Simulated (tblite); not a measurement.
**Geometry relaxation of C5H7NO2Si (part 1 of 3)**

The run: geometry relaxation of C5H7NO2Si. Method and program: GFN2-xTB geometry optimisation, gas phase (tblite 0.8.0).

It belongs to a series of runs on one base structure; here: H on Si replaced by COOH.

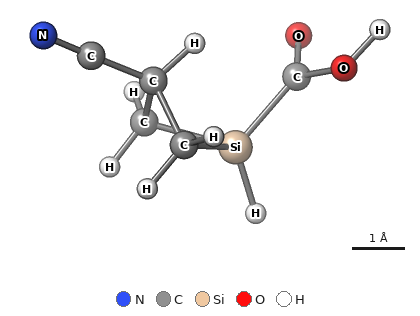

Figure 1. The input geometry (ball-and-stick view, seen at a tilt).

Results in brief:

- outcome: converged
- total energy: −734.3421 eV
- hardware: 1 CPU thread, shared host
- wall time: 1.5 s
- peak memory: 0.18 GiB

Input:
```
{"job": {"kind": "relax", "xc": "GFN2-xTB", "basis": "xTB"}, "charge": 0, "multiplicity": 1}
N     -2.047600     2.971800    -0.709800
C     -1.430800     2.050400    -0.521300
C     -0.615900     0.873900    -0.280800
C     -0.710600     0.261500     1.096200
Si     0.142700    -1.209000     0.299000
C      1.862500    -0.863700    -0.230200
O      2.293200    -1.029300    -1.404000
O      2.750000    -0.382400     0.749700
C     -1.166600    -0.449200    -0.800400
H      0.448200     0.957100    -0.540900
H     -1.757500     0.005000     1.395800
H     -0.126900     0.783500     1.871600
H     -0.149000    -2.504600     0.840400
H      3.730000    -0.175400     0.514700
H     -2.186900    -0.678100    -0.420200
H     -1.042300    -0.602600    -1.871200
```

The first line tells a small driver script what to run in tblite; the rest is the geometry in Å.

Run as:
```bash
OMP_NUM_THREADS=1 python <driver script> task.json out
```

Log:
```
step      E/eV     max force
  0    -732.52807    6.016
  1    -732.78528    7.908
  2    -733.26313    3.567
  3    -733.36108    2.840
  4    -733.53095    1.001
  5    -733.69409    1.415
  6    -733.75841    0.757
  7    -733.79520    0.478
  8    -733.82815    0.519
  9    -733.86078    0.526
 10    -733.88470    0.452
 11    -733.90674    0.414
 12    -733.93244    0.596
 13    -733.96312    0.688
 14    -733.98715    0.466
 15    -734.00248    0.306
 16    -734.01437    0.338
 17    -734.02764    0.419
 18    -734.04237    0.391
 19    -734.05601    0.283
 20    -734.06612    0.265
 21    -734.07411    0.299
 22    -734.08249    0.208
 23    -734.09145    0.223
 24    -734.09985    0.230
 25    -734.10709    0.264
 26    -734.11363    0.243
 27    -734.12122    0.219
 28    -734.13094    0.338
 29    -734.14120    0.346
 30    -734.14858    0.222
 31    -734.15337    0.198
 32    -734.15629    0.656
 33    -734.16176    0.243
 34    -734.16818    0.212
 35    -734.17512    0.217
 36    -734.17850    0.275
 37    -734.18171    0.181
 38    -734.18522    0.148
 39    -734.18806    0.133
 40    -734.19117    0.167
 41    -734.19476    0.232
 42    -734.19829    0.262
 43    -734.20246    0.149
 44    -734.20651    0.165
 45    -734.21114    0.176
 46    -734.21586    0.189
 47    -734.22373    0.195
 48    -734.23124    0.586
 49    -734.23816    0.283
 50    -734.24709    0.213
 51    -734.25234    0.383
 52    -734.25625    0.223
 53    -734.26068    0.202
 54    -734.26656    0.202
 55    -734.26846    0.374
 56    -734.27132    0.205
 57    -734.27392    0.208
 58    -734.27639    0.080
 59    -734.27809    0.077
 60    -734.27889    0.130
 61    -734.27932    0.111
 62    -734.27973    0.092
 63    -734.27999    0.093
 64    -734.28024    0.100
 65    -734.28052    0.102
 66    -734.28089    0.104
 67    -734.28127    0.092
 68    -734.28159    0.081
 69    -734.28183    0.060
 70    -734.28205    0.062
 71    -734.28229    0.049
 72    -734.28257    0.066
 73    -734.28286    0.047
 74    -734.28313    0.072
 75    -734.28338    0.059
 76    -734.28366    0.064
 77    -734.28406    0.058
 78    -734.28450    0.066
 79    -734.28485    0.062
 80    -734.28508    0.037
 81    -734.28531    0.038
 82    -734.28560    0.059
 83    -734.28606    0.057
 84    -734.28675    0.080
 85    -734.28001    0.953
 86    -734.28761    0.086
 87    -734.28806    0.082
 88    -734.28906    0.209
 89    -734.28960    0.089
 90    -734.29081    0.069
 91    -734.29193    0.223
 92    -734.29281    0.125
 93    -734.29350    0.115
 94    -734.29417    0.147
 95    -734.29470    0.115
 96    -734.29508    0.117
 97    -734.29548    0.035
 98    -734.29573    0.031
 99    -734.29588    0.038
100    -734.29602    0.031
101    -734.29614    0.033
102    -734.29624    0.030
103    -734.29629    0.020
104    -734.29637    0.033
105    -734.29644    0.023
106    -734.29652    0.026
107    -734.29658    0.023
108    -734.29668    0.023
109    -734.29687    0.037
110    -734.29708    0.037
111    -734.29729    0.030
112    -734.29747    0.036
113    -734.29760    0.040
114    -734.29773    0.080
115    -734.29795    0.056
116    -734.29829    0.059
117    -734.29862    0.049
118    -734.29922    0.083
119    -734.29994    0.312
120    -734.30128    0.223
121    -734.30317    0.103
122    -734.29798    0.893
123    -734.30445    0.117
124    -734.30532    0.145
125    -734.30627    0.123
126    -734.30636    0.415
127    -734.30791    0.103
128    -734.30862    0.109
129    -734.31036    0.431
130    -734.31295    0.163
131    -734.31474    0.134
132    -734.31456    0.540
133    -734.31958    0.100
134    -734.32172    0.106
135    -734.32037    0.813
136    -734.32464    0.112
137    -734.32540    0.131
138    -734.32621    0.254
139    -734.32674    0.158
140    -734.32738    0.091
141    -734.32786    0.068
142    -734.32824    0.051
143    -734.32869    0.088
144    -734.32923    0.124
145    -734.32987    0.153
146    -734.33042    0.124
147    -734.33089    0.117
148    -734.33135    0.102
149    -734.33177    0.143
150    -734.33226    0.075
151    -734.33283    0.133
152    -734.33367    0.065
153    -734.33435    0.074
154    -734.33476    0.043
155    -734.33494    0.111
156    -734.33513    0.081
157    -734.33538    0.035
158    -734.33566    0.063
159    -734.33602    0.087
160    -734.33636    0.111
161    -734.33682    0.083
162    -734.33719    0.061
163    -734.33737    0.105
164    -734.33772    0.049
165    -734.33800    0.037
166    -734.33834    0.055
167    -734.33860    0.074
168    -734.33891    0.089
169    -734.33922    0.079
170    -734.33961    0.049
171    -734.34000    0.045
172    -734.34046    0.066
173    -734.34077    0.073
174    -734.34106    0.098
175    -734.34136    0.054
176    -734.34153    0.046
177    -734.34163    0.028
178    -734.34173    0.028
179    -734.34182    0.021
180    -734.34185    0.025
181    -734.34188    0.026
182    -734.34190    0.022
183    -734.34192    0.016
184    -734.34195    0.014
185    -734.34198    0.016
186    -734.34202    0.017
187    -734.34205    0.017
188    -734.34209    0.012
189    -734.34211    0.011
190    -734.34212    0.007
```

Trajectory as extended XYZ (Å, eV, eV/Å), 30 of the 191 frames kept, from step=0 to step=190:
```
16
Properties=species:S:1:pos:R:3:forces:R:3 step=0 energy=-732.52807
N    -2.0476    2.9718   -0.7098   -1.5500   2.1210  -0.4070
C    -1.4308    2.0504   -0.5213    2.1560  -2.4680   0.3860
C    -0.6159    0.8739   -0.2808   -1.7320   0.3920   0.1130
C    -0.7106    0.2615    1.0962    1.1470   0.8720   2.8840
Si    0.1427   -1.2090    0.2990   -1.6900  -1.7110   1.3040
C     1.8625   -0.8637   -0.2302    5.2280   0.6410  -2.9060
O     2.2932   -1.0293   -1.4040   -1.4510   0.4450   3.5830
O     2.7500   -0.3824    0.7497   -0.2070  -0.3430  -1.0960
C    -1.1666   -0.4492   -0.8004   -0.0140  -0.7750  -2.6690
H     0.4482    0.9571   -0.5409   -0.4690   0.8220  -0.3270
H    -1.7575    0.0050    1.3958    1.1210   0.6760   0.0890
H    -0.1269    0.7835    1.8716   -0.7280   0.1450   0.1430
H    -0.1490   -2.5046    0.8404    0.1980  -0.5760   0.1730
H     3.7300   -0.1754    0.5147   -2.1110  -0.6180  -0.1820
H    -2.1869   -0.6781   -0.4202    0.7290   0.3080  -0.8310
H    -1.0423   -0.6026   -1.8712   -0.6270   0.0690  -0.2560
16
Properties=species:S:1:pos:R:3:forces:R:3 step=7 energy=-733.79520
N    -2.0518    2.9794   -0.7122    0.0210   0.0050  -0.0080
C    -1.4380    2.0340   -0.5124   -0.4150  -0.1590   0.1570
C    -0.6776    0.8496   -0.2546    0.1410   0.0500  -0.0650
C    -0.6133    0.2880    1.1905   -0.0660   0.0010  -0.1470
Si    0.1071   -1.2972    0.3686   -0.1940   0.0130  -0.0920
C     1.9252   -0.8791   -0.2299   -0.0290  -0.1120   0.1030
O     2.3285   -1.0105   -1.3576   -0.0790  -0.0300   0.1440
O     2.7067   -0.4013    0.7520   -0.1140  -0.1350  -0.0230
C    -1.1042   -0.4924   -0.9066   -0.0220   0.1010   0.1610
H     0.3363    1.0778   -0.5803    0.2790   0.2340  -0.1570
H    -1.6473    0.0963    1.4803    0.1000   0.0080   0.2770
H    -0.1481    0.8810    1.9780    0.1430  -0.0090  -0.3310
H    -0.1243   -2.6433    0.8878    0.1550   0.0860  -0.0310
H     3.6186   -0.2167    0.4503   -0.2310  -0.0230  -0.0570
H    -2.1276   -0.6662   -0.5702   -0.0390  -0.1950  -0.2110
H    -1.0979   -0.5906   -1.9952    0.3500   0.1650   0.2800
16
Properties=species:S:1:pos:R:3:forces:R:3 step=13 energy=-733.96312
N    -2.0940    2.9634   -0.6966   -0.5360   0.4300  -0.0420
C    -1.5397    1.9928   -0.4723    0.3550  -0.2780   0.0700
C    -0.6864    0.8661   -0.2520   -0.1590  -0.0200  -0.0540
C    -0.5813    0.3019    1.1816    0.1470   0.1420   0.1130
Si    0.0709   -1.3089    0.3717   -0.0200  -0.1480   0.0810
C     1.8775   -0.9392   -0.1976   -0.3340   0.0230   0.4390
O     2.2923   -1.0432   -1.3182    0.1780  -0.0720  -0.3780
O     2.6419   -0.4634    0.7958   -0.0190  -0.0550  -0.2620
C    -1.0864   -0.4737   -0.9101    0.1610  -0.1140  -0.1980
H     0.3090    1.1931   -0.6235   -0.3260  -0.1940   0.1720
H    -1.5787    0.1375    1.5938    0.0640   0.1200  -0.0350
H    -0.0301    0.9197    1.8792    0.2000  -0.0240   0.0870
H    -0.0554   -2.6628    0.8948   -0.0520   0.0420   0.0120
H     3.5068   -0.2323    0.4155    0.1770   0.0440   0.2030
H    -2.1305   -0.7174   -0.6926    0.1350   0.1700  -0.1570
H    -0.9235   -0.5245   -1.9810    0.0300  -0.0660  -0.0520
16
Properties=species:S:1:pos:R:3:forces:R:3 step=20 energy=-734.06612
N    -2.2713    2.9285   -0.6398   -0.1120  -0.1740   0.0970
C    -1.6444    1.9907   -0.4432    0.2150  -0.1540  -0.0110
C    -0.7361    0.8887   -0.2515    0.0900  -0.0410   0.0190
C    -0.5265    0.3420    1.1836    0.0080  -0.0280   0.0780
Si    0.0213   -1.3229    0.3947    0.1540   0.0600  -0.0180
C     1.8290   -0.9933   -0.1925    0.0350   0.0720   0.0740
O     2.2382   -1.1130   -1.3177    0.0830  -0.0340  -0.0730
O     2.5931   -0.5086    0.7958   -0.0050   0.0400   0.0380
C    -1.0370   -0.4620   -0.9494   -0.0910   0.0160  -0.1060
H     0.2400    1.2288   -0.6182   -0.0310   0.1800  -0.0550
H    -1.4741    0.2520    1.7096   -0.0310   0.0910   0.0250
H     0.1598    0.9185    1.7998   -0.0420  -0.0040  -0.0200
H    -0.0505   -2.6773    0.9242   -0.1760   0.0540   0.0290
H     3.4774   -0.2475    0.4810   -0.0050  -0.1010  -0.0370
H    -2.0927   -0.7060   -0.8977   -0.1400   0.0130   0.0160
H    -0.7338   -0.5096   -1.9901    0.0470   0.0090  -0.0580
16
Properties=species:S:1:pos:R:3:forces:R:3 step=26 energy=-734.11363
N    -2.3989    2.8103   -0.5631   -0.0320  -0.0530   0.0360
C    -1.6624    1.9454   -0.4219   -0.2410  -0.0110   0.0320
C    -0.7138    0.8862   -0.2601   -0.0180   0.0990   0.0290
C    -0.5030    0.3547    1.1863    0.0600   0.0480  -0.0270
Si    0.0105   -1.3126    0.3858    0.0140   0.0690   0.0360
C     1.8295   -0.9948   -0.1965    0.0970  -0.0540  -0.0590
O     2.2595   -1.1501   -1.3120   -0.0430  -0.0220   0.1000
O     2.5845   -0.5010    0.7923    0.0090  -0.0090   0.1210
C    -1.0251   -0.4582   -0.9787    0.0370   0.1260  -0.0380
H     0.2323    1.2921   -0.6365    0.0730  -0.0860  -0.0170
H    -1.4331    0.3448    1.7585    0.0580  -0.0750  -0.1920
H     0.2247    0.9135    1.7725   -0.0040   0.0030  -0.0810
H    -0.1479   -2.6407    0.9491   -0.0630  -0.0510   0.0220
H     3.4951   -0.3013    0.5069   -0.0700  -0.0500  -0.0830
H    -2.0950   -0.6744   -0.9898    0.1420   0.0380   0.1010
H    -0.6644   -0.5051   -2.0043   -0.0200   0.0300   0.0190
16
Properties=species:S:1:pos:R:3:forces:R:3 step=33 energy=-734.16176
N    -2.6291    2.6288   -0.4372   -0.0630  -0.0250   0.0160
C    -1.7719    1.8738   -0.3702   -0.0200   0.1190  -0.0070
C    -0.6999    0.9322   -0.2781    0.0280  -0.0600  -0.0660
C    -0.4318    0.3986    1.1522   -0.0190   0.0430   0.0360
Si    0.0025   -1.2995    0.3875   -0.2340   0.0100  -0.0640
C     1.8271   -1.0466   -0.1610    0.0380  -0.1340  -0.0950
O     2.2796   -1.2281   -1.2639   -0.0280  -0.0520   0.0780
O     2.5684   -0.5355    0.8264    0.0930  -0.0840  -0.0260
C    -0.9617   -0.4081   -1.0147   -0.0090  -0.1360  -0.0090
H     0.2090    1.3865   -0.6760    0.0200   0.1450  -0.0450
H    -1.3405    0.4278    1.7485   -0.0110  -0.0670   0.0200
H     0.3408    0.9402    1.6900   -0.0100   0.0520   0.0310
H    -0.2943   -2.5979    0.9828    0.0400   0.0770  -0.0610
H     3.4720   -0.3892    0.5005    0.1520   0.0940   0.0890
H    -2.0289   -0.6214   -1.0760    0.0820  -0.0230   0.0440
H    -0.5491   -0.4526   -2.0222   -0.0610   0.0410   0.0600
16
Properties=species:S:1:pos:R:3:forces:R:3 step=39 energy=-734.18806
N    -2.7558    2.5180   -0.3641   -0.0050   0.0250  -0.0160
C    -1.8234    1.8546   -0.3523    0.0030  -0.0260   0.0300
C    -0.6940    0.9731   -0.2997   -0.0260  -0.0420  -0.0090
C    -0.4026    0.4351    1.1302   -0.0360   0.0060  -0.0450
Si   -0.0045   -1.2773    0.3791    0.1050  -0.0280  -0.0230
C     1.8481   -1.1106   -0.1392    0.0100   0.0230   0.0270
O     2.2854   -1.3116   -1.2428    0.0660  -0.0700  -0.0040
O     2.6024   -0.5961    0.8412   -0.0010  -0.0250  -0.0240
C    -0.9348   -0.3772   -1.0342    0.0180  -0.0390   0.0710
H     0.1862    1.4803   -0.7114   -0.1120  -0.0150   0.0440
H    -1.3077    0.4399    1.7343    0.0240   0.0670   0.0210
H     0.3749    0.9758    1.6626   -0.0530   0.0370   0.0250
H    -0.3701   -2.5590    0.9774    0.0460   0.1020  -0.0710
H     3.5062   -0.4063    0.5300   -0.0130  -0.0730   0.0080
H    -1.9976   -0.6107   -1.0836    0.0390   0.0400  -0.0510
H    -0.5203   -0.4189   -2.0389   -0.0640   0.0180   0.0180
16
Properties=species:S:1:pos:R:3:forces:R:3 step=46 energy=-734.21586
N    -2.9861    2.3117   -0.2328    0.0730  -0.0270  -0.0100
C    -1.9800    1.7676   -0.2839   -0.0140   0.0460  -0.0330
C    -0.7484    1.0317   -0.3135    0.0140   0.0480   0.0220
C    -0.3493    0.5136    1.0988   -0.0540   0.0890  -0.0320
Si    0.0320   -1.2024    0.3529   -0.0790  -0.0630   0.0260
C     1.8934   -1.2266   -0.1154   -0.0460   0.0870   0.0210
O     2.3537   -1.5345   -1.1836    0.1100  -0.0210   0.0590
O     2.6319   -0.7074    0.8736    0.0390   0.0790  -0.1150
C    -0.8818   -0.3217   -1.0688   -0.0740   0.1560  -0.0340
H     0.0430    1.6515   -0.7458   -0.0870  -0.0020   0.0130
H    -1.2088    0.5468    1.7659    0.0350  -0.0840   0.0320
H     0.4544    1.0717    1.5715   -0.0030   0.0490  -0.0250
H    -0.4545   -2.4385    0.9287   -0.0190  -0.1680   0.0840
H     3.5460   -0.5435    0.5849    0.1050  -0.1430   0.0360
H    -1.9302   -0.5813   -1.1915   -0.0140  -0.1030   0.0110
H    -0.4229   -0.3298   -2.0525    0.0140   0.0560  -0.0560
```

Hardware: one thread of Intel Xeon Platinum 8488C. The machine was shared with other jobs.
